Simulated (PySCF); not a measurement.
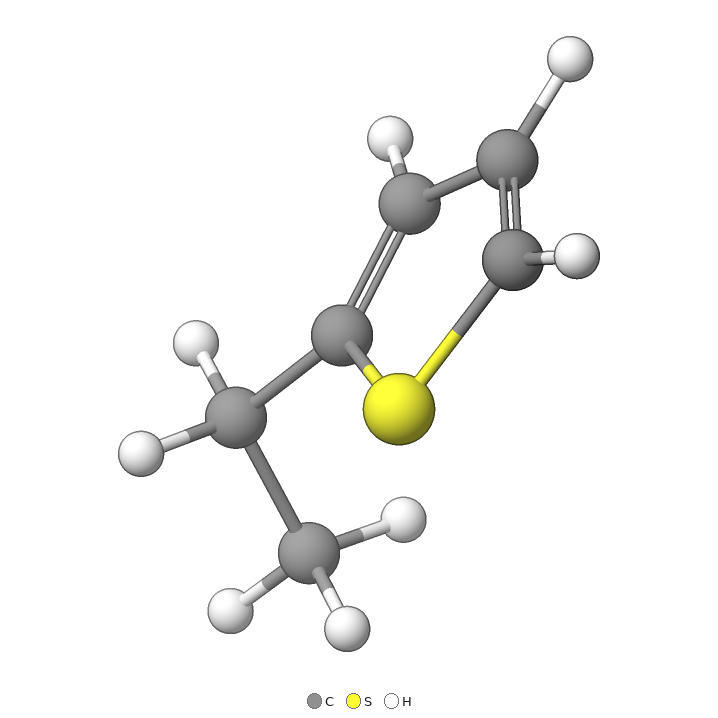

The geometry was computed by an optimisation with GFN2-xTB. No frequency run is at hand to confirm it as a minimum.

Question: What is the molecular formula?

Answer: C6H8S, 15 atoms: 6 carbon, 8 hydrogen and 1 sulfur.

Question: Give the symmetry (Schoenflies symbol).

Answer: C1.

Question: Count the bonded pairs by element.

Answer: 8 C–H, 5 C–C, 2 C–S.

Question: Describe its rings.

Answer: Independent rings (smallest set): 1 of 5 members, 1 of them aromatic.

Question: Write the SMILES.

Answer: CCc1cccs1

The parts below concern this one geometry. Atoms keep their numbers from picture to picture.

Shape

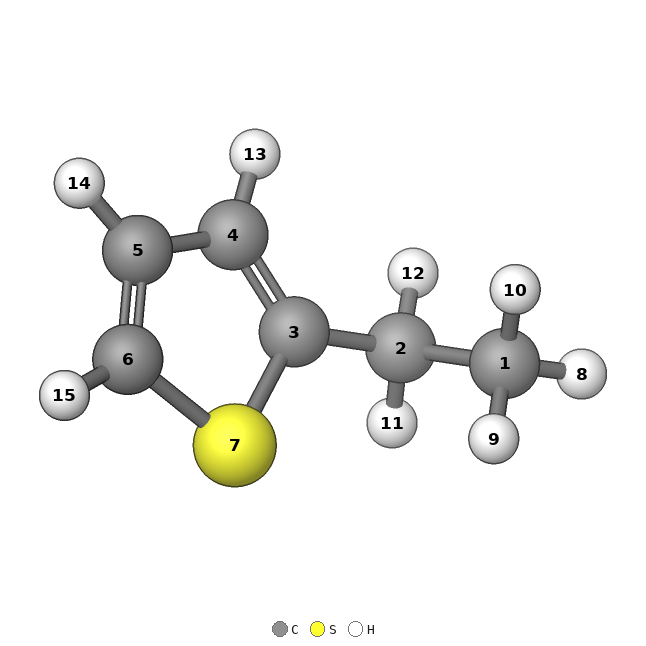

Atoms carry their numbers in the input. No frequency run is at hand to confirm it as a minimum.

List the bonds and their lengths.

| bond | length (Å) | order |
| --- | --- | --- |
| C1–C2 | 1.530 | single |
| C1–H8 | 1.087 | single |
| C1–H9 | 1.088 | single |
| C1–H10 | 1.088 | single |
| C2–C3 | 1.490 | single |
| C2–H11 | 1.093 | single |
| C2–H12 | 1.092 | single |
| C3–C4 | 1.359 | aromatic |
| C3–S7 | 1.736 | aromatic |
| C4–C5 | 1.415 | aromatic |
| C4–H13 | 1.076 | single |
| C5–C6 | 1.355 | aromatic |
| C5–H14 | 1.076 | single |
| C6–S7 | 1.721 | aromatic |
| C6–H15 | 1.072 | single |

Dipole moment

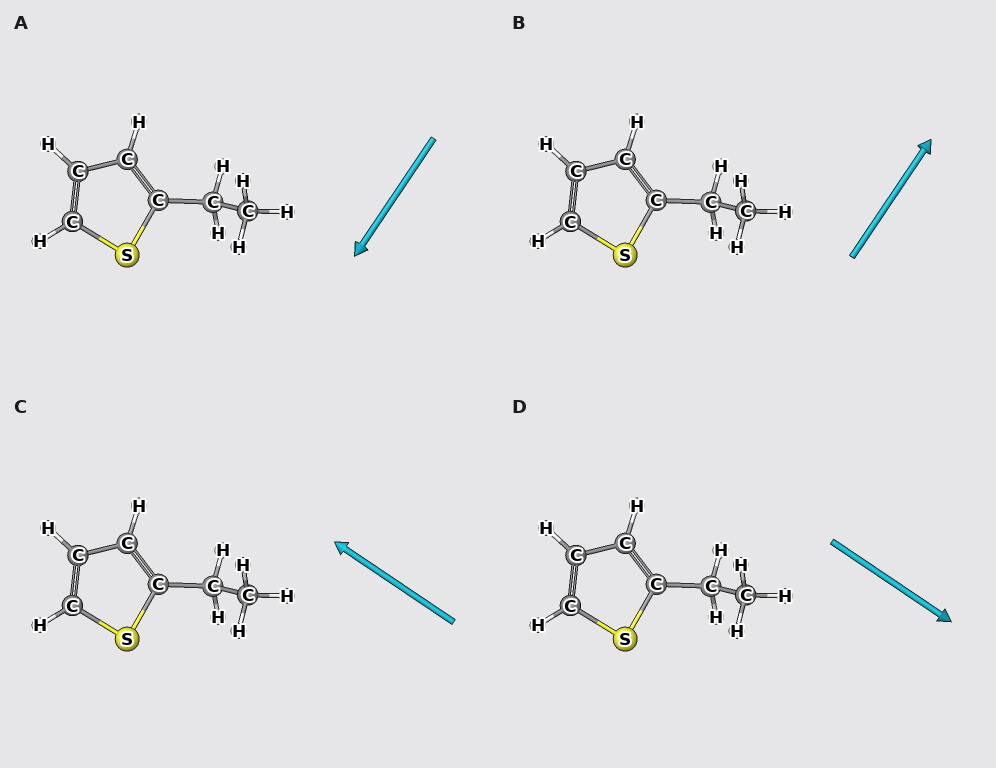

The same molecule four times, each with an arrow. No frequency run is at hand to confirm it as a minimum. Properties computed with CAM-B3LYP/def2-SVPD, gas phase (PySCF 2.14.0).

Question: Which arrow points along the dipole moment, from the negative to the positive end?

Answer: B. The dipole moment is 0.72 D.

Excitation

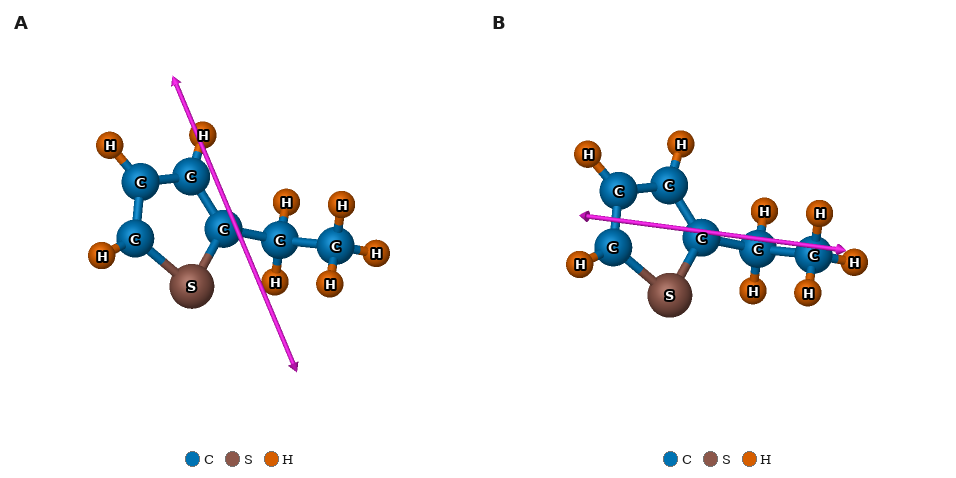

The double arrows show the directions of two transition dipoles from the ground state (lengths mean nothing). No frequency run is at hand to confirm it as a minimum. Level of theory: TDDFT CAM-B3LYP/def2-SVPD, vertical, gas phase, core orbitals frozen in the response (PySCF 2.14.0).

Question: One belongs to singlet state 2 and one to singlet state 7. Which is which?

Answer: A: state 2, 5.94 eV (209 nm), oscillator strength 0.087, mainly HOMO−1 → LUMO (weight 0.84).
B: state 7, 7.06 eV (175 nm), oscillator strength 0.016, of mixed character, with the largest part HOMO → LUMO+3 (weight 0.30).

Polarisability

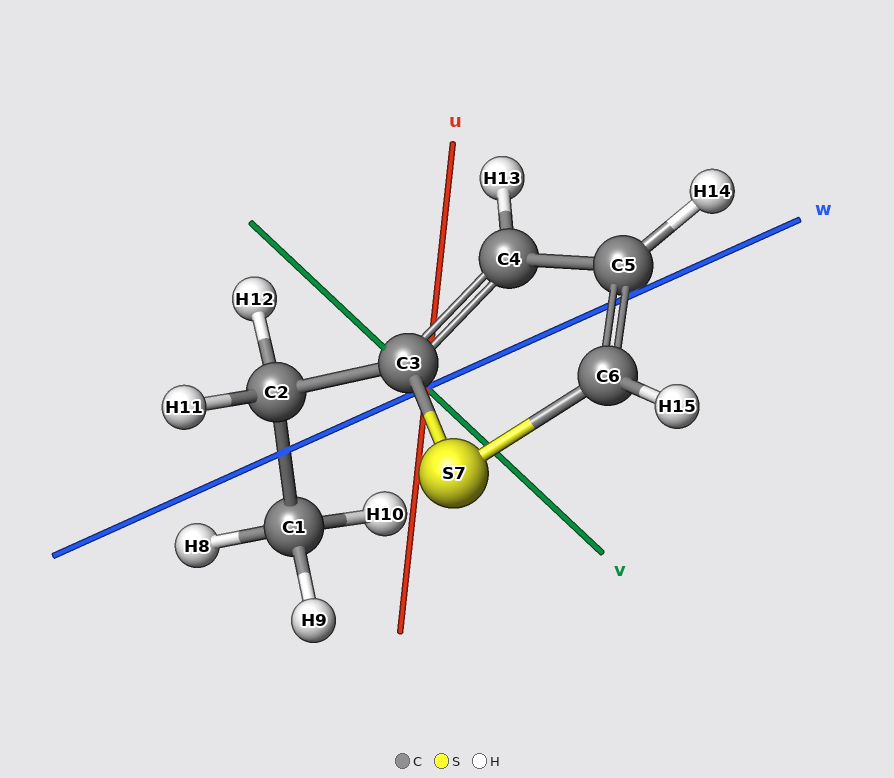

The lines u, v and w are the principal axes of the static dipole polarisability. No frequency run is at hand to confirm it as a minimum. Method: CAM-B3LYP/def2-SVPD (PySCF 2.14.0).

Question: Along which axis is the molecule most polarisable, and along which least?

Answer: Most along w (close to the long direction C1···C6), least along v.

Question: Give the three principal values.

Answer: u 90.6, v 62.9, w 104.1 bohr³; mean 85.9, anisotropy 36.4 bohr³.

Run time: the TDDFT CAM-B3LYP/def2-SVPD run behind this (15 atoms in its input) took 44 s of wall time on one thread (processor not recorded).
